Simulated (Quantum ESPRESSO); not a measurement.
# Pb (Lead): electron-phonon coupling, part 2 of 3

Wanted: the coupling constant λ of Pb (Lead) at ambient pressure.

Quantum ESPRESSO 7.5; DFT PBE, scalar-relativistic, plane waves, PseudoDojo norm-conserving pseudopotentials.

So far. Step 2 (A probe with smearing): No gap opens on this mesh, so smearing is kept; the start stands at 3.3 GPa. Step 4 (Self-consistent run for the response): The cell stands at -0.011 GPa, close enough for phonons. The relaxed cell has a = 5.049 Å (conventional setting).

### 7. Linear response on the mesh

Linear response treats each wavevector in the unit cell, with no supercell; the 4×4×4 mesh fixes the range of the force constants to be had. The change of the potential is kept for the electron-phonon matrix elements.

ph.in

```
phonons
 &inputph
    prefix='x',
    outdir='./tmp',
    fildyn='x.dyn',
    tr2_ph=1.0d-18,
    alpha_mix(1)=0.4,
    nmix_ph=8,
    ldisp=.true.,
    nq1=4,
    nq2=4,
    nq3=4,
    electron_phonon='interpolated',
    fildvscf='dvscf',
    el_ph_sigma=0.005,
    el_ph_nsigma=10,
 /
```

On the command line:

```
> OMP_NUM_THREADS=1 mpirun -n 4 ph.x -nk 4 -in ph.in > ph.out
```

Numbers of over 12 decimals in the logs are rounded to 6 here.

Log:

```text
[banners, grids, parts of the stress and lines that vanish by symmetry left out]
[banner, memory and clock lines left out]
Program PHONON v.7.5

     ./tmp/x.save/

     IMPORTANT: XC functional enforced from input :
     Exchange-correlation= PBE
                           (   1   4   3   4   0   0   0)
     Any further DFT definition will be discarded
     Please, verify this is what you really want

     G-vector sticks info

     Reading collected, re-writing distributed wavefunctions in ./tmp/

     Dynamical matrices for ( 4, 4, 4)  uniform grid of q-points
     (   8 q-points):
       N         xq(1)         xq(2)         xq(3)
       1   0.000000000   0.000000000   0.000000000
       2   0.176776695   0.176776695  -0.176776695
[...]
Number and degeneracy of irreps per q-point
       N         xq(1)         xq(2)         xq(3)   N irreps
       1   0.000000000   0.000000000   0.000000000       1
        3
       2   0.176776695   0.176776695  -0.176776695       2
        1   2
[...]
1   2
[...]
1   2
[...]
No degeneracy
[...]
No degeneracy
       7  -0.707106781   0.000000000   0.000000000       2
        1   2
       8  -0.707106781   0.353553391   0.000000000       2
        1   2

     Saving dvscf to file. Distribute only q points, not irreducible representations.

     Calculation of q =    0.0000000   0.0000000   0.0000000

     phonons

     bravais-lattice index     =            0
     lattice parameter (alat)  =       6.7472  a.u.
     unit-cell volume          =     217.2009 (a.u.)^3
     number of atoms/cell      =            1
     number of atomic types    =            1
     kinetic-energy cut-off    =      62.0000  Ry
     charge density cut-off    =     248.0000  Ry
     convergence threshold     =      1.0E-18
     beta                      =       0.4000
     number of iterations used =            8
     Exchange-correlation= PBE
                           (   1   4   3   4   0   0   0)

     celldm(1)=    6.74723  celldm(2)=    0.00000  celldm(3)=    0.00000
     celldm(4)=    0.00000  celldm(5)=    0.00000  celldm(6)=    0.00000

     crystal axes: (cart. coord. in units of alat)
               a(1) = (  0.0000  0.7071  0.7071 )
               a(2) = (  0.7071  0.0000  0.7071 )
               a(3) = (  0.7071  0.7071  0.0000 )

     reciprocal axes: (cart. coord. in units 2 pi/alat)
               b(1) = ( -0.7071  0.7071  0.7071 )
               b(2) = (  0.7071 -0.7071  0.7071 )
               b(3) = (  0.7071  0.7071 -0.7071 )

     Atoms inside the unit cell:

     Cartesian axes

     site n.  atom      mass           positions (alat units)
        1  Pb    207.2000   tau(    1) = (    0.00000    0.00000    0.00000  )

     Computing dynamical matrix for
                    q = (   0.0000000   0.0000000   0.0000000 )

     49 Sym.Ops. (with q -> -q+G )

     G cutoff =  285.9848  (  14331 G-vectors)     FFT grid: ( 36, 36, 36)

     number of k points=    72  Marzari-Vanderbilt smearing, width (Ry)=  0.0200

     PseudoPot. # 1 for Pb read from file:
     ./pseudo/Pb.upf
     Pseudo is Norm-conserving + core correction, Zval = 14.0

     Mode symmetry, O_h (m-3m)  point group:

     Atomic displacements:
     There are    1 irreducible representations

     Representation     1      3 modes -  To be done

     Alpha used in Ewald sum =   2.5000

     Representation #   1 modes #   1   2   3

     Self-consistent Calculation
      iter #   1   av.it.:   8.7
      thresh= 1.000E-02 alpha_mix =  0.400 |ddv_scf|^2 =  3.348E-06
      iter #   2   av.it.:  13.1
      thresh= 1.830E-04 alpha_mix =  0.400 |ddv_scf|^2 =  5.165E-08
[...]
End of self-consistent calculation

     Convergence has been achieved

     Number of q in the star =    1
     List of q in the star:
[...]
Diagonalizing the dynamical matrix

     q = (    0.000000000   0.000000000   0.000000000 )

 **************************************************************************
     freq (    1) =      -0.034718 [THz] =      -1.158053 [cm-1]
     freq (    2) =      -0.034718 [THz] =      -1.158053 [cm-1]
     freq (    3) =      -0.034718 [THz] =      -1.158053 [cm-1]
 **************************************************************************

     Mode symmetry, O_h (m-3m)  point group:

     freq (   1-   3) =         -1.2  [cm-1]   --> T_1u G_15  G_4- I
     Electron-phonon interaction  ...

     [... narrower broadenings left out ...]
     Gaussian Broadening:   0.020 Ry, ngauss=   0
     DOS =  3.614945 states/spin/Ry/Unit Cell at Ef= 10.553578 eV
     lambda(    1)=  0.0000   gamma=    0.00 GHz
     lambda(    2)=  0.0000   gamma=    0.00 GHz
     lambda(    3)=  0.0000   gamma=    0.00 GHz
     [... wider broadenings left out ...]

     Number of q in the star =    1
     List of q in the star:
[...]
Calculation of q =    0.1767767   0.1767767  -0.1767767
     [... set-up and bands at k+q left out ...]

     Mode symmetry, C_3v (3m)   point group:

     Atomic displacements:
     There are    2 irreducible representations

     Representation     1      1 modes -  To be done

[...]
Message from routine init_vloc:
     Interpolation table for Vloc re-allocated

     Alpha used in Ewald sum =   2.5000

     Representation #   1 mode #   1

     Self-consistent Calculation

[...]
[... iterations left out ...]
[...]
End of self-consistent calculation

     Convergence has been achieved

     Representation #   2 modes #   2   3

[...]
[... iterations left out ...]
[...]
Convergence has been achieved

[...]
Diagonalizing the dynamical matrix

     q = (    0.176776695   0.176776695  -0.176776695 )

[...]
freq (    1) =       0.702084 [THz] =      23.419007 [cm-1]
     freq (    2) =       0.702084 [THz] =      23.419007 [cm-1]
     freq (    3) =       1.476709 [THz] =      49.257725 [cm-1]
[...]
Mode symmetry, C_3v (3m)   point group:

     freq (   1-   2) =         23.4  [cm-1]   --> E    L_3
     freq (   3-   3) =         49.3  [cm-1]   --> A_1  L_1
     Electron-phonon interaction  ...

     [... narrower broadenings left out ...]
     Gaussian Broadening:   0.020 Ry, ngauss=   0
     DOS =  3.614945 states/spin/Ry/Unit Cell at Ef= 10.553578 eV
     lambda(    1)=  0.6609   gamma=    1.12 GHz
     lambda(    2)=  0.6537   gamma=    1.11 GHz
     lambda(    3)=  0.4719   gamma=    3.55 GHz
     [... wider broadenings left out ...]

[...]
[... set-up and bands at k+q left out ...]

     Mode symmetry, D_3d (-3m)  point group:

[...]
Representation #   1 mode #   1

[...]
Convergence has been achieved

     Representation #   2 modes #   2   3

[...]
Convergence has been achieved

[...]
q = (   -0.353553391  -0.353553391   0.353553391 )

[...]
freq (    1) =       0.997072 [THz] =      33.258735 [cm-1]
     freq (    2) =       0.997072 [THz] =      33.258735 [cm-1]
     freq (    3) =       1.840535 [THz] =      61.393651 [cm-1]
[...]
Mode symmetry, D_3d (-3m)  point group:

     freq (   1-   2) =         33.3  [cm-1]   --> E_u  L_3'
     freq (   3-   3) =         61.4  [cm-1]   --> A_2u L_2'
[...]
lambda(    1)=  0.3173   gamma=    1.09 GHz
     lambda(    2)=  0.3053   gamma=    1.05 GHz
     lambda(    3)=  0.3208   gamma=    3.75 GHz
[...]
Mode symmetry, C_4v (4mm)  point group:

[...]
Convergence has been achieved

     Representation #   2 modes #   2   3

[...]
Convergence has been achieved

[...]
q = (    0.353553391   0.000000000   0.000000000 )

[...]
freq (    1) =       0.987240 [THz] =      32.930774 [cm-1]
     freq (    2) =       0.987240 [THz] =      32.930774 [cm-1]
     freq (    3) =       1.589925 [THz] =      53.034192 [cm-1]
[...]
Mode symmetry, C_4v (4mm)  point group:

     freq (   1-   2) =         32.9  [cm-1]   --> E    G_5 D_5
     freq (   3-   3) =         53.0  [cm-1]   --> A_1  G_1 D_1
[...]
lambda(    1)=  0.4316   gamma=    1.45 GHz
     lambda(    2)=  0.4316   gamma=    1.45 GHz
     lambda(    3)=  0.3916   gamma=    3.42 GHz
[...]
Mode symmetry, C_s (m)     point group:

[...]
Convergence has been achieved

[...]
Convergence has been achieved

[...]
Convergence has been achieved

[...]
q = (   -0.176776695  -0.530330086   0.530330086 )

[...]
freq (    1) =       1.161627 [THz] =      38.747692 [cm-1]
     freq (    2) =       1.438067 [THz] =      47.968744 [cm-1]
     freq (    3) =       1.739347 [THz] =      58.018371 [cm-1]
[...]
Mode symmetry, C_s (m)     point group:

     freq (   1-   1) =         38.7  [cm-1]   --> A''
     freq (   2-   2) =         48.0  [cm-1]   --> A'
     freq (   3-   3) =         58.0  [cm-1]   --> A'
[...]
lambda(    1)=  0.3245   gamma=    1.51 GHz
     lambda(    2)=  0.1950   gamma=    1.39 GHz
     lambda(    3)=  0.3966   gamma=    4.14 GHz
[...]
Mode symmetry, C_2v (mm2)  point group:

[...]
Convergence has been achieved

[...]
Convergence has been achieved

[...]
Convergence has been achieved

[...]
q = (    0.000000000  -0.353553391   0.353553391 )

[...]
freq (    1) =       0.994679 [THz] =      33.178912 [cm-1]
     freq (    2) =       1.443171 [THz] =      48.138993 [cm-1]
     freq (    3) =       1.667438 [THz] =      55.619730 [cm-1]
[...]
Mode symmetry, C_2v (mm2)  point group:

     freq (   1-   1) =         33.2  [cm-1]   --> B_1  D_3  S_3
     freq (   2-   2) =         48.1  [cm-1]   --> B_2  D_4  S_4
     freq (   3-   3) =         55.6  [cm-1]   --> A_1  D_1  S_1
[...]
lambda(    1)=  0.3816   gamma=    1.30 GHz
     lambda(    2)=  0.2087   gamma=    1.50 GHz
     lambda(    3)=  0.7163   gamma=    6.87 GHz
[...]
Calculation of q =   -0.7071068   0.0000000   0.0000000
     [... set-up and bands at k+q left out ...]

     Mode symmetry, D_4h(4/mmm) point group:

     Atomic displacements:
     There are    2 irreducible representations

[...]
Alpha used in Ewald sum =   2.5000

     Representation #   1 mode #   1

[...]
Convergence has been achieved

     Representation #   2 modes #   2   3

[...]
Convergence has been achieved

[...]
Diagonalizing the dynamical matrix

     q = (   -0.707106781   0.000000000   0.000000000 )

[...]
freq (    1) =       1.064404 [THz] =      35.504704 [cm-1]
     freq (    2) =       1.064404 [THz] =      35.504704 [cm-1]
     freq (    3) =       1.691439 [THz] =      56.420325 [cm-1]
[...]
Mode symmetry, D_4h(4/mmm) point group:

     freq (   1-   2) =         35.5  [cm-1]   --> E_u  X_5' M_5'
     freq (   3-   3) =         56.4  [cm-1]   --> A_2u X_4' M_4'
     Electron-phonon interaction  ...

     [... narrower broadenings left out ...]
     Gaussian Broadening:   0.020 Ry, ngauss=   0
     DOS =  3.614945 states/spin/Ry/Unit Cell at Ef= 10.553578 eV
     lambda(    1)=  0.4220   gamma=    1.65 GHz
     lambda(    2)=  0.4729   gamma=    1.85 GHz
     lambda(    3)=  0.7573   gamma=    7.48 GHz
     [... wider broadenings left out ...]

[...]
Calculation of q =   -0.7071068   0.3535534   0.0000000
     [... set-up and bands at k+q left out ...]

     Mode symmetry, D_2d (-42m) point group:

     Atomic displacements:
     There are    2 irreducible representations

     Representation     1      1 modes -  To be done

     Representation     2      2 modes -  To be done

     Alpha used in Ewald sum =   2.5000

     Representation #   1 mode #   1

     Self-consistent Calculation

[...]
[... iterations left out ...]
[...]
End of self-consistent calculation

     Convergence has been achieved

     Representation #   2 modes #   2   3

     Self-consistent Calculation

      iter #   1   av.it.:   9.3
      thresh= 1.000E-02 alpha_mix =  0.400 |ddv_scf|^2 =  4.108E-05

      [... iterations left out ...]
      iter #  11   av.it.:  13.5
      thresh= 1.060E-10 alpha_mix =  0.400 |ddv_scf|^2 =  4.014E-20

     End of self-consistent calculation

     Convergence has been achieved

     Number of q in the star =    6
     List of q in the star:
[...]
Diagonalizing the dynamical matrix

     q = (   -0.707106781   0.353553391   0.000000000 )

 **************************************************************************
     freq (    1) =       1.371019 [THz] =      45.732257 [cm-1]
     freq (    2) =       1.440869 [THz] =      48.062221 [cm-1]
     freq (    3) =       1.440869 [THz] =      48.062221 [cm-1]
 **************************************************************************

     Mode symmetry, D_2d (-42m) point group:

     freq (   1-   1) =         45.7  [cm-1]   --> B_2  X_3  W_2
     freq (   2-   3) =         48.1  [cm-1]   --> E    X_5  W_3
     Electron-phonon interaction  ...

     [... narrower broadenings left out ...]
     Gaussian Broadening:   0.020 Ry, ngauss=   0
     DOS =  3.614945 states/spin/Ry/Unit Cell at Ef= 10.553578 eV
     lambda(    1)=  0.3145   gamma=    2.04 GHz
     lambda(    2)=  0.6820   gamma=    4.89 GHz
     lambda(    3)=  0.6820   gamma=    4.89 GHz
     [... wider broadenings left out ...]

     Number of q in the star =    6
     List of q in the star:
[...]
5   0.353553391  -0.000000000  -0.707106781
          6  -0.353553391   0.000000000   0.707106781


[key lines of the parts left out:]
the Fermi energy is    10.5921 ev
```

Elapsed: 35 min, on 4 MPI ranks of Arm Neoverse V2, shared host.

This step gave:

| Quantity | Value |
| --- | --- |
| largest acoustic frequency at the zone centre before the sum rule | -1.16 cm⁻¹ |
| lowest mode on the q mesh (acoustic ones at the zone centre apart) | 23.42 cm⁻¹ |

Frequencies (cm⁻¹) at each irreducible wavevector; negative means imaginary. Frequencies by wavevector:

```tsv
q (fractions)	star	mode 1	mode 2	mode 3
0 0 0	1	-1.16	-1.16	-1.16
0 0 0.25	8	23.42	23.42	49.26
0 0 -0.5	4	33.26	33.26	61.39
0 0.25 0.25	6	32.93	32.93	53.03
0 0.25 -0.5	24	38.75	47.97	58.02
0 0.25 -0.25	12	33.18	48.14	55.62
0 -0.5 -0.5	3	35.5	35.5	56.42
0.25 -0.5 -0.25	6	45.73	48.06	48.06
```

Couplings of single modes at a Gaussian broadening of 0.02 Ry, as ph.x prints them; it sets λ to zero for modes under 20 cm⁻¹. Mode couplings:

```tsv
q (fractions)	mode	frequency (cm⁻¹)	λ	linewidth γ (GHz)
0 0 0.25	1	23.42	0.6609	1.12
0 0 0.25	2	23.42	0.6537	1.11
0 0 0.25	3	49.26	0.4719	3.55
0 0 -0.5	1	33.26	0.3173	1.09
0 0 -0.5	2	33.26	0.3053	1.05
0 0 -0.5	3	61.39	0.3208	3.75
0 0.25 0.25	1	32.93	0.4316	1.45
0 0.25 0.25	2	32.93	0.4316	1.45
0 0.25 0.25	3	53.03	0.3916	3.42
0 0.25 -0.5	1	38.75	0.3245	1.51
0 0.25 -0.5	2	47.97	0.195	1.39
0 0.25 -0.5	3	58.02	0.3966	4.14
0 0.25 -0.25	1	33.18	0.3816	1.3
0 0.25 -0.25	2	48.14	0.2087	1.5
0 0.25 -0.25	3	55.62	0.7163	6.87
0 -0.5 -0.5	1	35.5	0.422	1.65
0 -0.5 -0.5	2	35.5	0.4729	1.85
0 -0.5 -0.5	3	56.42	0.7573	7.48
0.25 -0.5 -0.25	1	45.73	0.3145	2.04
0.25 -0.5 -0.25	2	48.06	0.682	4.89
0.25 -0.5 -0.25	3	48.06	0.682	4.89
```

The acoustic modes at Γ come out as far as 1.2 cm⁻¹ from zero, where they should vanish, a small numerical error.

### 8. Force constants in real space

The dynamical matrices of the mesh are Fourier-transformed to force constants in real space.

q2r.in

```
 &input
    fildyn='x.dyn',
    zasr='crystal',
    flfrc='x.fc',
    la2F=.true.,
 /
```

On the command line:

```
> q2r.x < q2r.in > q2r.out
```

Log:

```text
[banners, grids, parts of the stress and lines that vanish by symmetry left out]
[banner, memory and clock lines left out]
Program Q2R v.7.5

  reading grid info from file x.dyn0

  reading force constants from file x.dyn1
  Dielectric Tensor not found
  nqs=            1
 q=   0.00000000  0.00000000  0.00000000
  reading force constants from file x.dyn2
  nqs=            8
 q=   0.17677670  0.17677670 -0.17677670
[...]
reading force constants from file x.dyn7
  nqs=            3
[...]
reading force constants from file x.dyn8
  nqs=            6
[...]
q=   0.35355339 -0.00000000 -0.70710678
 q=  -0.35355339  0.00000000  0.70710678

      q-space grid ok, #points =   64

      fft-check success (sum of imaginary terms < 10^-12)

   Preparing gamma for a2F

 Broadening =      0.005
      q-space grid ok, #points =   64

      fft-check success (sum of imaginary terms < 10^-12)

 Broadening =      0.010
[...]
Broadening =      0.045
      q-space grid ok, #points =   64

      fft-check success (sum of imaginary terms < 10^-12)

 Broadening =      0.050
      q-space grid ok, #points =   64

      fft-check success (sum of imaginary terms < 10^-12)
```

Run time: 0.52 s. Hardware: 1 thread.

### 9. Dispersion

From the force constants any wavevector is cheap; points of the mesh come back as solved, but for the sum rule and, in polar crystals, the LO-TO term at Γ; the rest is interpolation.

matdyn.in

```
 &input
    asr='crystal',
    flfrc='x.fc',
    flfrq='x.freq',
    flvec='x.modes',
    q_in_band_form=.true.,
    q_in_cryst_coord=.true.,
 /
8
  0.0000000   0.0000000   0.0000000  12  ! GAMMA
  0.5000000   0.0000000   0.5000000  12  ! X
  0.6250000   0.2500000   0.6250000   1  ! U
  0.3750000   0.3750000   0.7500000  12  ! K
  0.0000000   0.0000000   0.0000000  12  ! GAMMA
  0.5000000   0.5000000   0.5000000  12  ! L
  0.5000000   0.2500000   0.7500000  12  ! W
  0.5000000   0.0000000   0.5000000   1  ! X
```

On the command line:

```
> matdyn.x -in matdyn.in > matdyn.out
```

Log:

```text
[banner, memory and clock lines left out]
Program MATDYN v.7.5

 mass for atomic type   1 not given; uses mass from file x.fc
 Norm of the difference between old and new effective charges:    0.000000

 Norm of the difference between old and new force-constants:   4.55313e-06

     Message from routine matdyn:
     Z* not found in file x.fc, TO-LO splitting at q=0 will be absent!
     Message from routine matdyn:
     Z* not found in file x.fc, TO-LO splitting at q=0 will be absent!

Note: The following floating-point exceptions are signalling: IEEE_UNDERFLOW_FLAG
```

Wall time 0.51 s (1 thread).

Numbers from this step:

| Quantity | Value |
| --- | --- |
| lowest frequency on the path | 0 cm⁻¹ |
| mean frequency | 43.7 cm⁻¹ |
| Debye temperature (second moment) | 84 K |
| logarithmic mean frequency | 42.1 cm⁻¹ |

Matdyn.x, sum rule crystal. The phonon branches at the labelled points (cm⁻¹):

```tsv
point	branch 1	branch 2	branch 3
Γ	0	0	0
X	36	36	56
U	38	49	56
jump to K	38	49	56
Γ	0	0	0
L	33	33	61
W	46	48	48
X	36	36	56
```

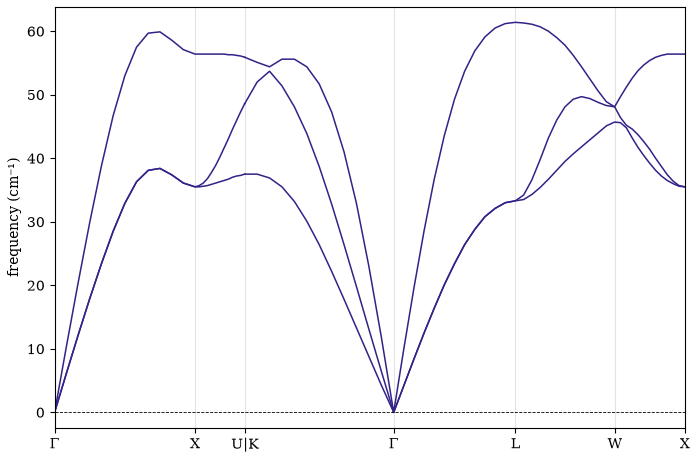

Phonon branches along the path.

Lowest modes at the softest wavevector of the mesh; phase exp(i q.(R + tau)). Modes at q = (0.000, 0.250, 0.000):

```tsv
mode	frequency (cm⁻¹)
1	23.4
2	23.4
3	49.3
```

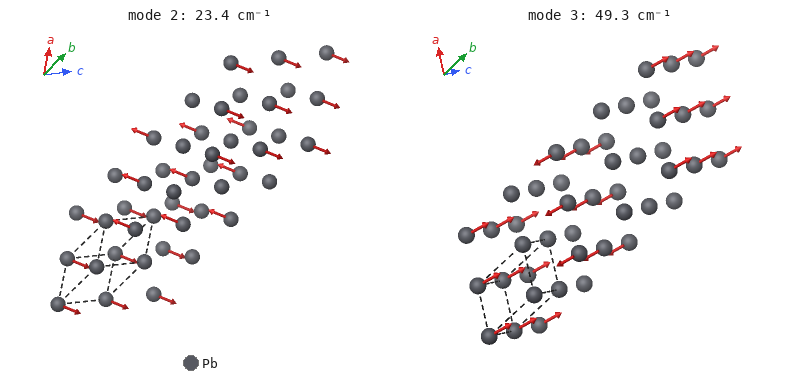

Displacement patterns of modes 2 and 3 at q = (0.000, 0.250, 0.000); arrows are exaggerated. 2×4×2 cells are drawn. The axes are those of the cell as run, not the conventional ones. Some periodic images of atoms are drawn too.

Force constants by pair (phonopy on the run's constants); pairs near half the supercell's span include their periodic images. Pair force constants, by row:

```tsv
atom	neighbour	distance (Å)	third of the trace (eV/Å²)	along the pair's line (eV/Å²)
Pb1	itself	0	1.546	–
Pb1	Pb	3.57	-0.0942	-0.3321
Pb1	Pb	5.049	-0.0376	-0.0715
Pb1	Pb	6.184	-0.0089	-0.0199
Pb1	Pb	7.141	-0.0333	-0.1178
```

Harmonic mean-square displacement, third of the trace. Mean-square displacements:

```tsv
T (K)	Pb1 U_eq (Å²)
0	0.00204
100	0.00857
300	0.02518
600	0.05026
```

Mode patterns, pair constants, displacements and means over the zone were worked out by phonopy from the force constants of q2r.x.

All branches are real along the path.

(Continued in part 3 of 3.)

[Host names and launcher messages were left out of these logs when they were recorded.]

[Logs are printed without paths, hosts, clocks, repeated set-up lines and the standing remarks that a program may print on its own settings, such as how far it seeks lower states.]

[Hosts, paths, dates, database ids (printed as entryN), source tags and the programs' standing remarks are cut or masked in the printed files.]
